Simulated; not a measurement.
# Se on K(100): the work function

The potential energy of an electron, averaged over planes parallel to the surface, for a clean slab of K(100) and one with Se on its upper face (PBE). Zero is each slab's Fermi level.

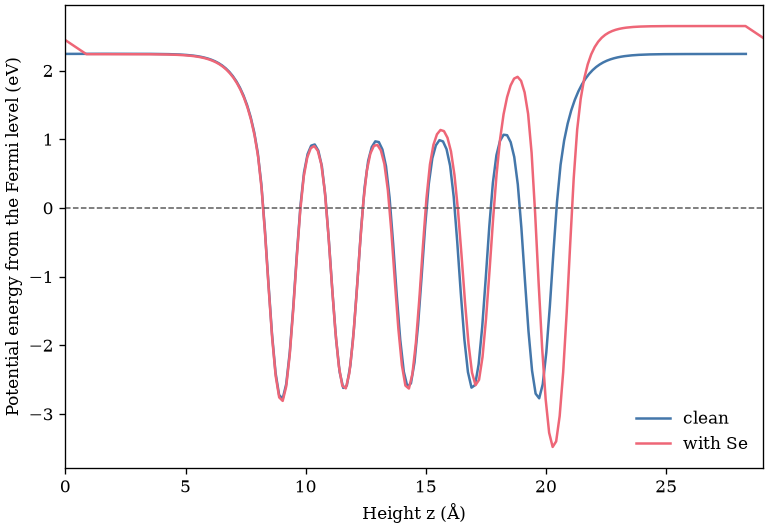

There is one Se atom to 54.7 Å² of surface. Se raises the work function of the covered face from 2.24 to 2.65 eV; the bare lower face of the same slab stays at 2.24 eV. A rise means that the layer carries a dipole with its negative end outwards, of 0.12 e Å for each adsorbate. The slopes at the cell's edges are the counter-step of the dipole correction.

Values given without a source come from calculations.

What the underlying runs cost (PBE, cutoff 420 eV), all on 4 threads of Arm Neoverse V2, shared host:

| run | formula | atoms | k-mesh | wall time |
| --- | --- | --- | --- | --- |
| relaxation of atoms | K | 5 | 6×6×1 | 12 s |
| relaxation of atoms and DOS | K10Se | 22 | 3×3×1 | 3.6 min |
